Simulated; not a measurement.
# Dielectric response of AgBr (001) films, part 2 of 5

Aim: the electronic and static ε of rocksalt AgBr (001) from films of several thicknesses in a field.

Plane-wave DFT, PBEsol, built-in PAW.

So far. Step 2 (Relaxation, 6 atoms, units 3): The gap is 0.82 eV, with the valence edge 5.40 eV and the conduction edge 4.58 eV under the upper vacuum level.

## Step 3: Single point on the relaxed film, 6 atoms, units 3

The film was relaxed beforehand; a single point on the relaxed positions gives its levels and potential.

File input.yaml:

```yaml
crystal:
  lattice:
    - [4.08000613, 0.0, 0.0]
    - [0.0, 4.08000613, 0.0]
    - [0.0, 0.0, 23.77]
  atoms:
    - { symbol: Ag, position: [0.5, 0.5, 0.3854976968] }
    - { symbol: Br, position: [0.0, 0.0, 0.3800856773] }
    - { symbol: Ag, position: [0.0, 0.0, 0.5000000029] }
    - { symbol: Br, position: [0.5, 0.5, 0.4999999978] }
    - { symbol: Ag, position: [0.5, 0.5, 0.6145023003] }
    - { symbol: Br, position: [0.0, 0.0, 0.6199143249] }
kpoints:
  mp_grid: { grid: [6, 6, 1] }
hamiltonian:
  xc: pbesol
scf:
  occupations: { method: fixed }
  convergence: { dr2_threshold: 1.0e-09 }
efield:
  axis: 3
  dipole_correction: true
  ramp_position: 0.97
  ramp_width: 0.06
output:
  eigenvalues: true
  write_potential: true
  write_density: true
  volumetric_format: npy
```

Run with:

```sh
dft run input.yaml --threads 4 --pin off --max-ram 8192MiB --backend cpu --events-out ev --progress --plain --runs-dir out
```

Numbers of over 12 decimals in the logs are rounded to 6 here.

The program printed:

```text
[...]
Crystal: 6 atoms, lattice volume = 395.686 Å³
Basis set: ecut = 420 eV, 7751 PW (Γ)
Bands: 47, of which v1, the nominal top of the filled ones, is band 39 counted from 1 (38 counted from 0)
Symmetry: 8 space group operations
k-points: 10 of 36
[...]
SCF iter   1: F=—  HF=-30777.271764 eV  |F-HF|=—  |Δ(HF+E_count)|=         —  Δρ=3.09e-3  dr2=3.68e-2  ethr=1.77e-3  p=0.000 e·Å  D=5.04e-12 V/Å  ΔV_dip=-0.00 eV  dr2_dipole=1.04e-8  V_vac-E_F(+/−)=5.38/5.38 eV  ⟨swp⟩=5.7  Hψ=1736  notcnv=0  defer=53
[...]
SCF iter   9: F=-30777.266683 eV  HF=-30777.266683 eV  |F-HF|=1.16e-10  |Δ(HF+E_count)|=   3.59e-9  Δρ=2.48e-7  dr2=3.56e-10  ethr=1.28e-12  p=0.000 e·Å  D=5.74e-9 V/Å  ΔV_dip=-0.00 eV  dr2_dipole=2.54e-15  V_vac-E_F(+/−)=5.40/5.40 eV  ⟨swp⟩=17.3  Hψ=2251  notcnv=0
the search or the solves at the SCF's close seem to have found levels that the self-consistency loop had missed (the run counts 1). By its estimate they hold under 1e-12 electrons; where the run keeps them, the occupations were computed again with them
SCF 1 converged in 9 iterations: F = -30777.266683 eV  dr2 = 3.56e-10
[...]
SCF converged after 9 iterations
Free energy (F): -30777.266683 eV
[...]
Internal energy: -30777.266683 eV  (E = F + TS)
E sigma→0 (E₀):  -30777.266683 eV
Fermi energy:    -0.584544 eV
Dipole field:    D = 0.000000 V/Å  (p = 0.000000 e·Å, saw-weighted, corrected)
Work function:   Φ+ = 5.3981 eV   Φ− = 5.3980 eV
[...]
--- Band table (eV; the first three rows and the last of 10) ---
  k-point 0: bands = [... 35 lower, -2.2679, -2.2679, -2.1405, -2.0401, 0.2383, 1.3613, 1.7405, 4.3759, ... 4 higher]
  k-point 1: bands = [... 35 lower, -1.8905, -1.7190, -1.5757, -1.5042, 1.1254, 1.8323, 2.2611, 4.4598, ... 4 higher]
  k-point 2: bands = [... 35 lower, -1.1841, -1.1397, -1.0145, -0.8957, 2.6850, 2.7999, 3.2318, 4.3803, ... 4 higher]
  k-point 9: bands = [... 35 lower, -2.7183, -2.7183, -2.2913, -2.0137, 0.9557, 1.9154, 2.1523, 6.3148, ... 4 higher]
```

Run time: 5.8 s. Hardware: 4 threads of Arm Neoverse V1, shared host; peak memory 0.78 GiB.

This step gave:

```yaml
gap_on_the_k_mesh: 0.8228 eV
dipole_along_the_normal: 1.18e-7 e·Å
```

Running mean over 2.885 Å of the planar mean; the ramp of the sawtooth is left out. Table of electron's electrostatic potential energy less the highest filled level by z:

| z (Å) | electron's electrostatic potential energy less the highest filled level (eV) |
| --- | --- |
| 4 | 5.40 |
| 6 | 5.35 |
| 8 | -0.762 |
| 10 | -3.17 |
| 12 | -2.86 |
| 14 | -3.03 |
| 16 | 0.500 |
| 18 | 5.38 |
| 20 | 5.40 |

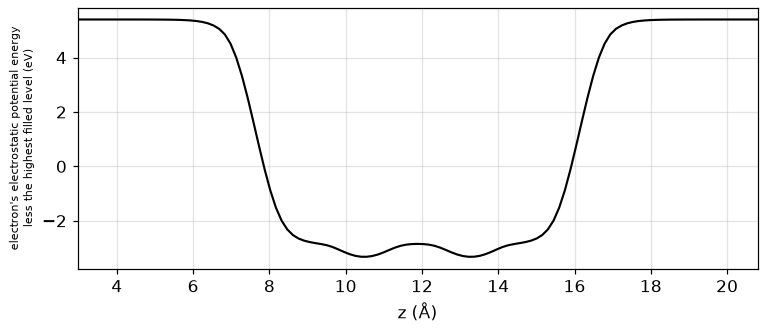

Electron's electrostatic potential energy less the highest filled level against z.

The gap is 0.82 eV, with the valence edge 5.40 eV and the conduction edge 4.58 eV under the upper vacuum level.

## Step 4: Atoms held, 6 atoms, units 3, field 0.1 V/Å

A sawtooth potential applies the field, turning back in the middle of the vacuum. With the dipole correction the typed value is the field outside the slab. The induced dipole is small, so the SCF threshold is tight.

Changes to input.yaml since step 3:

```diff
@@ -18,3 +18,3 @@
   occupations: { method: fixed }
-  convergence: { dr2_threshold: 1.0e-09 }
+  convergence: { dr2_threshold: 1.0e-10 }
 efield:
@@ -22,6 +22,6 @@
   dipole_correction: true
-  ramp_position: 0.97
-  ramp_width: 0.06
+  ramp_position: 0.9354
+  ramp_width: 0.1291
+  amplitude: 0.1
 output:
-  eigenvalues: true
   write_potential: true
```

The program printed:

```text
[...]
Crystal: 6 atoms, lattice volume = 395.686 Å³
Basis set: ecut = 420 eV, 7751 PW (Γ)
Bands: 47, of which v1, the nominal top of the filled ones, is band 39 counted from 1 (38 counted from 0)
Symmetry: 8 space group operations
k-points: 10 of 36
[...]
SCF iter  12: F=-30777.270006 eV  HF=-30777.270006 eV  |F-HF|=5.82e-11  |Δ(HF+E_count)|=  1.53e-10  Δρ=7.03e-8  dr2=1.36e-11  ethr=1.00e-12  p=0.066 e·Å  D=3.04e-2 V/Å  ΔV_dip=-0.72 eV  dr2_dipole=1.31e-14  V_vac-E_F(+/−)=5.98/4.70 eV  ⟨swp⟩=17.8  Hψ=2069  notcnv=0
[...]
SCF 1 converged in 12 iterations: F = -30777.270006 eV  dr2 = 1.36e-11
[...]
SCF converged after 12 iterations
[...]
Free energy (F): -30777.270006 eV
[...]
Internal energy: -30777.270006 eV  (E = F + TS)
E sigma→0 (E₀):  -30777.270006 eV
Fermi energy:    -0.560809 eV
Dipole field:    D = 0.030393 V/Å  (p = 0.066461 e·Å, saw-weighted, corrected)
Work function:   not extracted (applied field tilts the vacuum); planar V_es + V_field profile in the machine report
[...]
--- Band table (eV; the first three rows and the last of 10) ---
  k-point 0: bands = [... 35 lower, -2.2638, -2.2638, -2.1439, -2.0369, 0.2358, 1.3623, 1.7402, 4.1808, ... 4 higher]
  k-point 1: bands = [... 35 lower, -1.8913, -1.7153, -1.5775, -1.5020, 1.1212, 1.8346, 2.2608, 4.3405, ... 4 higher]
  k-point 2: bands = [... 35 lower, -1.1906, -1.1389, -1.0148, -0.8899, 2.6645, 2.8167, 3.2326, 4.3677, ... 4 higher]
  k-point 9: bands = [... 35 lower, -2.7137, -2.7137, -2.2904, -2.0130, 0.9530, 1.9173, 2.1519, 6.3106, ... 4 higher]
```

Wall time 6.5 s (4 threads); peak memory 0.76 GiB; 25 s of CPU time.

This step gave:

- gap on the k-mesh: 0.7966 eV
- dipole along the normal: 0.06646 e·Å

The dipole is 0.0665 e·Å, and the gap on the mesh 0.797 eV.

## Step 5: Single point, 6 atoms, units 3, field -0.1 V/Å

Changes to input.yaml since step 4:

```diff
@@ -24,3 +24,3 @@
   ramp_width: 0.1291
-  amplitude: 0.1
+  amplitude: -0.1
 output:
```

The program printed:

```text
[...]
Crystal: 6 atoms, lattice volume = 395.686 Å³
Basis set: ecut = 420 eV, 7751 PW (Γ)
Bands: 47, of which v1, the nominal top of the filled ones, is band 39 counted from 1 (38 counted from 0)
Symmetry: 8 space group operations
k-points: 10 of 36
[...]
k-point 0: bands = [... 35 lower, -2.2640, -2.2640, -2.1441, -2.0370, 0.2357, 1.3622, 1.7400, 4.1807, ... 4 higher]
  k-point 1: bands = [... 35 lower, -1.8915, -1.7154, -1.5777, -1.5022, 1.1211, 1.8344, 2.2607, 4.3404, ... 4 higher]
  k-point 2: bands = [... 35 lower, -1.1908, -1.1391, -1.0150, -0.8901, 2.6644, 2.8166, 3.2324, 4.3675, ... 4 higher]
  k-point 9: bands = [... 35 lower, -2.7138, -2.7138, -2.2906, -2.0132, 0.9528, 1.9171, 2.1517, 6.3104, ... 4 higher]
[key lines of the parts left out:]
SCF converged after 12 iterations
Free energy (F): -30777.270006 eV
Fermi energy:    -0.560975 eV
Dipole field:    D = -0.030393 V/Å  (p = -0.066461 e·Å, saw-weighted, corrected)
```

It took 6.5 s on 4 threads; peak memory 0.76 GiB.

The dipole is -0.0665 e·Å, and the gap on the mesh 0.797 eV.

## Step 6: Response with the atoms held, 6 atoms, units 3

This step: plane-wave DFT, PBEsol, built-in PAW; response to a field along the normal, atoms held.

The two fields give this film's response with the atoms held: the electronic part.

This step gave:

```yaml
equivalent_conductor_thickness_p_eps_0ae: 7.224 Å
distance_between_the_outer_atoms: 5.701 Å
thickness: 8.655 Å
```

Local field over the applied field, running mean. From the potentials at -0.1 and 0.1 V/Å; running mean over 2.885 Å, taken twice. Table of local field over applied field by z:

| z (Å) | local field over applied field |
| --- | --- |
| 5 | 0.983 |
| 6 | 0.909 |
| 7 | 0.732 |
| 8 | 0.486 |
| 9 | 0.278 |
| 10 | 0.175 |
| 11 | 0.153 |
| 12 | 0.152 |
| 13 | 0.154 |
| 14 | 0.190 |
| 15 | 0.317 |
| 16 | 0.544 |
| 17 | 0.781 |
| 18 | 0.935 |
| 19 | 0.990 |

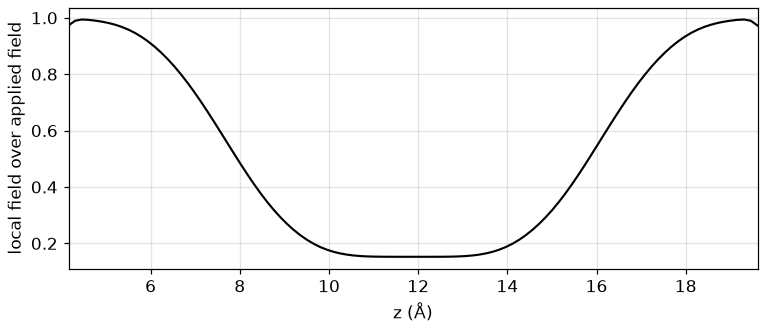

Local field over applied field against z.

The induced electron density oscillates, so the rows of the table below give means over windows of 2 Å about each position, cut where the curve ends. Its maxima inside the range that stand out by 2 % of the span (Å: e/Å³ per V/Å): 8.0: 0.00393, 11.0: 0.00167, 13.8: 0.00183. Its minima: 10.0: -0.00183, 12.8: -0.00167, 15.7: -0.00393.

Electrons, planar mean, per unit field. The induced electron density by z; means over each step:

| z (Å) | induced electron density (e/Å³ per V/Å) |
| --- | --- |
| 6 | 2.7e-4 |
| 8 | 0.00230 |
| 10 | -3.4e-4 |
| 12 | -1.6e-4 |
| 14 | 4.8e-4 |
| 16 | -0.00238 |
| 18 | -1.7e-4 |

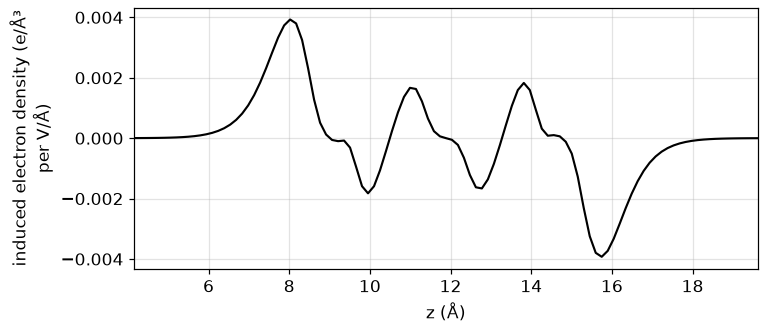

Induced electron density against z.

By hand: between -0.1 and 0.1 V/Å the dipole changes by 0.1329 e·Å, a slope of 0.6646 e·Å²/V. A perfect conductor of thickness t has p = ε₀AEt, so t = 180.95 × 0.6646 / 16.646 = 7.22 Å (e/ε₀ = 180.95 V·Å, A in Å²).

The induced dipole is that of a conductor 7.22 Å thick.

## Step 7: Field on, atoms free, 6 atoms, field 0.05 V/Å

This step: plane-wave DFT, PBEsol, built-in PAW.

Now the atoms may follow the field. A weak field makes forces of meV/Å to tens of meV/Å, so the force tolerance is set well below the usual one.

Changes to input.yaml since step 5:

```diff
@@ -24,3 +24,6 @@
   ramp_width: 0.1291
-  amplitude: -0.1
+  amplitude: 0.05
+relax:
+  f_tol: 0.0006
+  max_steps: 70
 output:
```

The program printed:

```text
[...]
Crystal: 6 atoms, lattice volume = 395.686 Å³
Basis set: ecut = 420 eV, 7751 PW (Γ), exchange–correlation on 60×60×320 points (8 copies of the dense FFT grid, shifted against one another)
Bands: 47, of which v1, the nominal top of the filled ones, is band 39 counted from 1 (38 counted from 0)
Symmetry: 8 space group operations
k-points: 10 of 36
[...]
SCF iter  11: F=-30777.267477 eV  HF=-30777.267477 eV  |F-HF|=7.28e-11  |Δ(HF+E_count)|=   3.94e-9  Δρ=1.65e-7  dr2=6.35e-11  ethr=1.00e-12  p=0.033 e·Å  D=1.52e-2 V/Å  ΔV_dip=-0.36 eV  dr2_dipole=1.06e-13  V_vac-E_F(+/−)=5.69/5.05 eV  ⟨swp⟩=6.3  Hψ=2880  notcnv=0
SCF 1 converged in 11 iterations: F = -30777.267477 eV  dr2 = 6.35e-11
[...]
relax step   1: F+E_penalty+E_count = -30777.26747681 eV  Δ(F+E_penalty+E_count) = +0.000e0 eV  max|allowed force component| = 1.288e-2 eV/Å  Δτ_max = 0.0000 Å  (11 SCF iters, accepted)
[...]
SCF iter   8: F=-30777.267547 eV  HF=-30777.267547 eV  |F-HF|=9.82e-11  |Δ(HF+E_count)|=  6.26e-10  Δρ=6.98e-8  dr2=1.73e-11  ethr=1.00e-12  p=0.036 e·Å  D=1.64e-2 V/Å  ΔV_dip=-0.39 eV  dr2_dipole=6.85e-14  V_vac-E_F(+/−)=5.68/5.07 eV  ⟨swp⟩=7.1  Hψ=2456  notcnv=0
SCF 2 converged in 8 iterations: F = -30777.267547 eV  dr2 = 1.73e-11
relax step   2: F+E_penalty+E_count = -30777.26754693 eV  Δ(F+E_penalty+E_count) = -7.012e-5 eV  max|allowed force component| = 5.113e-3 eV/Å  Δτ_max = 0.0035 Å  (8 SCF iters, accepted)
SCF iter   1: F=—  HF=-30777.267359 eV  |F-HF|=—  |Δ(HF+E_count)|=         —  Δρ=1.38e-5  dr2=4.80e-6  ethr=5.88e-8  p=0.036 e·Å  D=1.64e-2 V/Å  ΔV_dip=-0.39 eV  dr2_dipole=1.12e-6  V_vac-E_F(+/−)=5.68/5.07 eV  ⟨swp⟩=4.0  Hψ=990  notcnv=0  defer=59
[...]
SCF iter   6: F=-30777.267551 eV  HF=-30777.267551 eV  |F-HF|=2.91e-11  |Δ(HF+E_count)|=  3.67e-10  Δρ=1.18e-7  dr2=4.17e-11  ethr=1.00e-12  p=0.036 e·Å  D=1.66e-2 V/Å  ΔV_dip=-0.39 eV  dr2_dipole=4.33e-12  V_vac-E_F(+/−)=5.68/5.07 eV  ⟨swp⟩=7.0  Hψ=2386  notcnv=0
SCF 3 converged in 6 iterations: F = -30777.267551 eV  dr2 = 4.17e-11
relax step   3: F+E_penalty+E_count = -30777.26755086 eV  Δ(F+E_penalty+E_count) = -3.926e-6 eV  max|allowed force component| = 1.401e-3 eV/Å  Δτ_max = 0.0012 Å  (6 SCF iters, accepted)
SCF iter   1: F=—  HF=-30777.267551 eV  |F-HF|=—  |Δ(HF+E_count)|=         —  Δρ=3.30e-6  dr2=2.92e-8  ethr=4.21e-9  p=0.036 e·Å  D=1.66e-2 V/Å  ΔV_dip=-0.39 eV  dr2_dipole=4.03e-9  V_vac-E_F(+/−)=5.68/5.07 eV  ⟨swp⟩=2.2  Hψ=918  notcnv=0  defer=39
[...]
SCF iter   4: F=-30777.267551 eV  HF=-30777.267551 eV  |F-HF|=6.18e-11  |Δ(HF+E_count)|=  4.47e-10  Δρ=1.08e-7  dr2=4.55e-11  ethr=1.00e-12  p=0.036 e·Å  D=1.66e-2 V/Å  ΔV_dip=-0.39 eV  dr2_dipole=5.75e-13  V_vac-E_F(+/−)=5.68/5.08 eV  ⟨swp⟩=5.8  Hψ=2743  notcnv=0
SCF 4 converged in 4 iterations: F = -30777.267551 eV  dr2 = 4.55e-11
relax step   4: F+E_penalty+E_count = -30777.26755139 eV  Δ(F+E_penalty+E_count) = -5.322e-7 eV  max|allowed force component| = 3.829e-4 eV/Å  Δτ_max = 0.0003 Å  (4 SCF iters, accepted)
NSCF: frozen V_eff on 10 k-points
[...]
SCF converged after 4 iterations
[...]
Free energy (F): -30777.267551 eV
[...]
Internal energy: -30777.267551 eV  (E = F + TS)
E sigma→0 (E₀):  -30777.267551 eV
Fermi energy:    -0.582115 eV
Dipole field:    D = 0.016564 V/Å  (p = 0.036220 e·Å, saw-weighted, corrected)
Work function:   not extracted (applied field tilts the vacuum); planar V_es + V_field profile in the machine report
[...]
--- Forces (eV/Å), atoms counted from 1 ---
  atom   1  Ag     0.00000000     0.00000000    -0.00027390
  atom   2  Br    -0.00000000     0.00000000    -0.00008272
  atom   3  Ag    -0.00000000     0.00000000     0.00038311
  atom   4  Br     0.00000000     0.00000000     0.00033593
  atom   5  Ag     0.00000000     0.00000000    -0.00027618
  atom   6  Br    -0.00000000     0.00000000    -0.00008504
  max |Σ_I F_I| component: 1.19e-6 eV/Å
--- Band table (eV; the first three rows and the last of 10) ---
  k-point 0: bands = [... 35 lower, -2.2678, -2.2678, -2.1406, -2.0400, 0.2381, 1.3613, 1.7404, 4.3260, ... 4 higher]
  k-point 1: bands = [... 35 lower, -1.8905, -1.7188, -1.5758, -1.5041, 1.1250, 1.8324, 2.2610, 4.4365, ... 4 higher]
  k-point 2: bands = [... 35 lower, -1.1846, -1.1396, -1.0146, -0.8954, 2.6832, 2.8014, 3.2318, 4.3784, ... 4 higher]
  k-point 9: bands = [... 35 lower, -2.7182, -2.7182, -2.2913, -2.0137, 0.9555, 1.9155, 2.1522, 6.3144, ... 4 higher]
--- Relaxed structure (4 steps of the walk, 4 accepted, 0 SCFs on fresh bases) ---
  F+E_penalty+E_count = -30777.26755139 eV   max|allowed force component| = 3.829e-4 eV/Å
  atoms:
    - { symbol: Ag, position: [0.5, 0.5, 0.385609] }
    - { symbol: Br, position: [0, 0.0, 0.379948] }
    - { symbol: Ag, position: [0, 0.0, 0.500073] }
    - { symbol: Br, position: [0.5, 0.5, 0.499978] }
    - { symbol: Ag, position: [0.5, 0.5, 0.614614] }
    - { symbol: Br, position: [0, 0.0, 0.619779] }
```

Wall time 14 s (4 threads); peak memory 0.75 GiB; 55 s of CPU time.

No atom moved by 0.005 Å in the relaxation.

Numbers from this step:

* gap on the k-mesh: 0.8202 eV
* dipole along the normal: 0.03622 e·Å

The relaxation took 4 steps and lowered the energy by 7.5e-5 eV; the largest force on the free atoms ends at 3.8e-4 eV/Å.

The dipole is 0.0362 e·Å, and the gap on the mesh 0.820 eV.

## Step 8: Relaxing in the field, 6 atoms, field -0.05 V/Å

The opposite sign, again from the field-free geometry; the difference of the two cancels what relaxes without a field.

Changes to input.yaml since step 7:

```diff
@@ -24,3 +24,3 @@
   ramp_width: 0.1291
-  amplitude: 0.05
+  amplitude: -0.05
 relax:
```

The program printed:

```text
[...]
Crystal: 6 atoms, lattice volume = 395.686 Å³
Basis set: ecut = 420 eV, 7751 PW (Γ), exchange–correlation on 60×60×320 points (8 copies of the dense FFT grid, shifted against one another)
Bands: 47, of which v1, the nominal top of the filled ones, is band 39 counted from 1 (38 counted from 0)
Symmetry: 8 space group operations
k-points: 10 of 36
[...]
--- Relaxed structure (4 steps of the walk, 4 accepted, 0 SCFs on fresh bases) ---
  F+E_penalty+E_count = -30777.26755139 eV   max|allowed force component| = 3.830e-4 eV/Å
  atoms:
    - { symbol: Ag, position: [0.5, 0.5, 0.385386] }
    - { symbol: Br, position: [0, 0.0, 0.380221] }
    - { symbol: Ag, position: [0, 0.0, 0.499927] }
    - { symbol: Br, position: [0.5, 0.5, 0.500022] }
    - { symbol: Ag, position: [0.5, 0.5, 0.614391] }
    - { symbol: Br, position: [0, 0.0, 0.620052] }
[key lines of the parts left out:]
SCF converged after 4 iterations
Free energy (F): -30777.267551 eV
Fermi energy:    -0.582194 eV
Dipole field:    D = -0.016564 V/Å  (p = -0.036221 e·Å, saw-weighted, corrected)
```

The job ended after 14 s (4 threads; peak memory 0.75 GiB).

No atom moved by 0.005 Å in the relaxation.

The relaxation took 4 steps and lowered the energy by 7.5e-5 eV; the largest force on the free atoms ends at 3.8e-4 eV/Å.

The dipole is -0.0362 e·Å, and the gap on the mesh 0.820 eV.

## Step 9: Response with the atoms relaxed, 6 atoms, units 3

This step: plane-wave DFT, PBEsol, built-in PAW; response to a field along the normal, atoms relaxed.

The two relaxed runs give the static response.

This step gave:

* equivalent conductor thickness p/(ε₀AE): 7.875 Å

Local field over the applied field, running mean. From the potentials at -0.05 and 0.05 V/Å; running mean over 2.885 Å, taken twice. Table of local field over applied field by z:

| z (Å) | local field over applied field |
| --- | --- |
| 5 | 0.979 |
| 6 | 0.863 |
| 7 | 0.712 |
| 8 | 0.453 |
| 9 | 0.302 |
| 10 | 0.0950 |
| 11 | 0.0626 |
| 12 | -0.0231 |
| 13 | 0.0718 |
| 14 | 0.123 |
| 15 | 0.340 |
| 16 | 0.510 |
| 17 | 0.756 |
| 18 | 0.897 |
| 19 | 0.988 |

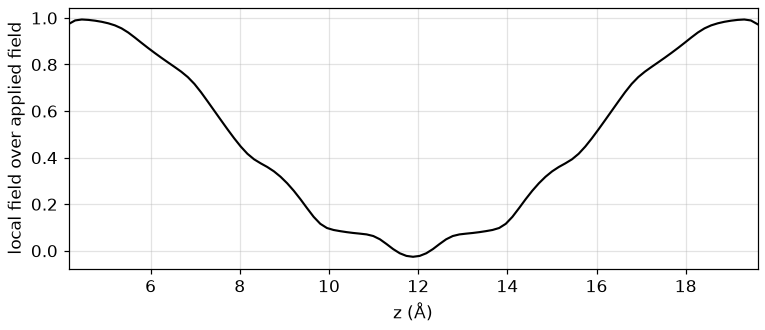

Local field over applied field, plotted against z.

The induced dipole is that of a conductor 7.87 Å thick.

(Part 2 of 5 ends here.)

[Logs are printed without paths, hosts, clocks, repeated set-up lines and the standing remarks that a program may print on its own settings, such as how far it seeks lower states.]

[Hosts, paths, dates, database ids (printed as entryN), source tags and the programs' standing remarks are cut or masked in the printed files.]

[Maps of the electrostatic potential energy from the program leave out the sawtooth potential of an applied field or a dipole correction, so their vacuum need not be flat; planar profiles and work functions include it.]
